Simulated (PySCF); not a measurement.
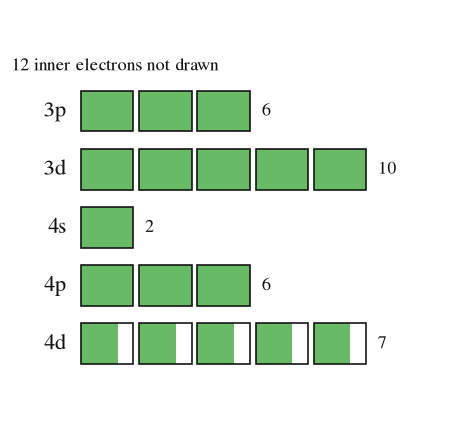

Figure 1. The outer shells of the nominal configuration: a box for each of the 2l + 1 orbitals, shaded by the share of the shell that is filled, with the electron count at the right.

Run report: Rh²⁺, atomic calculation

- system: Rh²⁺, configuration 1s2 2s2 2p6 3s2 3p6 3d10 4s2 4p6 4d7, multiplicity 4.
- method: unrestricted HF, STO-3G, non-relativistic, point nucleus (PySCF)

### Outcome

```
                                             quantity                                                                 value
                                              outcome                                                             converged
                                         total energy                                                    −4639.1258 hartree
                                       kinetic energy                                                     4636.5006 hartree
−E/T (1 by the virial theorem at the basis-set limit)                                                                1.0006
                                                 ⟨S²⟩                                                                 3.750
                                                 ⟨L²⟩                                                                 12.00
                                       SCF iterations                                                                     1
                                             hardware  1 thread of Arm Neoverse V2, 23 GiB of memory available, shared host
```

### What is odd here

The input is odd on purpose: minimal basis. The program ran to the end. Its numbers are those of this setting; this run alone doesn't show how far the oddity moves them. Relativity is left out, which matters for an atom this heavy.

### Input file
```python
from pyscf import gto, scf, dft, mp, cc
import basis_set_exchange as bse
mol = gto.M(atom="Rh 0 0 0", charge=2, spin=3, symmetry="D2h",
            basis=gto.basis.parse(bse.get_basis("STO-3G", elements=["Rh"], fmt="nwchem", header=False)))
mf = scf.UHF(mol)
mf.irrep_nelec = {'Ag': (8, 7), 'B1g': (2, 2), 'B2g': (2, 1), 'B3g': (2, 1), 'B1u': (3, 3), 'B2u': (3, 3), 'B3u': (3, 3)}
mf.kernel()
```

The script is an equivalent of what the driver set up; the driver started from orbitals of its own, so the log can be shorter than this script's would be, and it computed the properties (radii, ⟨L²⟩, response) afterwards. It held the occupations shell by shell, which the script's counts by irreducible representation don't always enforce.

The run was one of a batch that the task file lists, launched with:
```bash
OMP_NUM_THREADS=1 python <driver script> TASK.json OUT
```

### Output (extracts)
```
damping factor = 0
level_shift factor = 0
DIIS = <class 'pyscf.scf.diis.CDIIS'>
diis_start_cycle = 1
diis_space = 10
diis_damp = 0
SCF conv_tol = 1e-09
SCF conv_tol_grad = None
number electrons alpha = 23  beta = 20
cycle= 1 E= -4639.12578698532  delta_E= -6.37e-12  |g|= 5.84e-07  |ddm|= 2.41e-06
converged SCF energy = -4639.12578698532  <S^2> = 3.7500758  2S+1 = 4.0000379
```

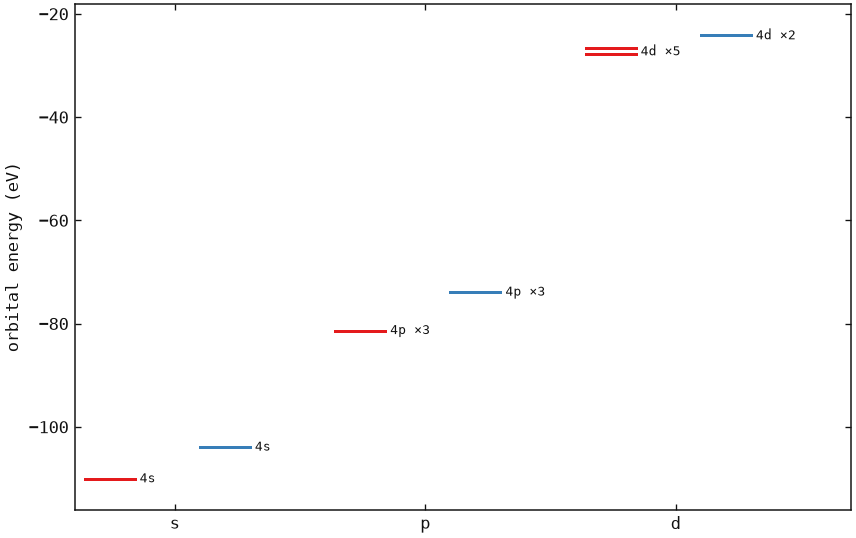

Figure 2. Orbital energies of the mean field, from the top down to −110.1 eV, by angular momentum, α spin at the left of each column and β at the right; ×n counts the orbitals under one label. The highest filled orbital is 4d β at −24.2 eV, the lowest empty one s α at −12.3 eV.

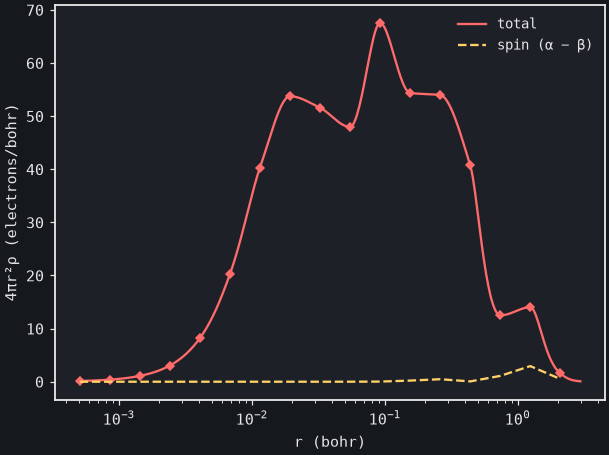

Figure 3. Spherically averaged radial density 4πr²ρ of the mean field and its spin part; markers are the stored points, which are sparse, and the line is a monotone interpolation between them. The largest stored value is 67.5 electrons/bohr at r = 0.092 bohr. Root-mean-square radii of the shells: 3d 0.402, 3p 0.420, 3s 0.424, 4s 1.12, 4p 1.16, 4d 1.39 bohr.

Run time: the PySCF run behind this needed 0.04 s of wall time on one thread of Arm Neoverse V2. The machine was shared with other jobs. Work shared with other runs, such as the integrals, isn't counted.
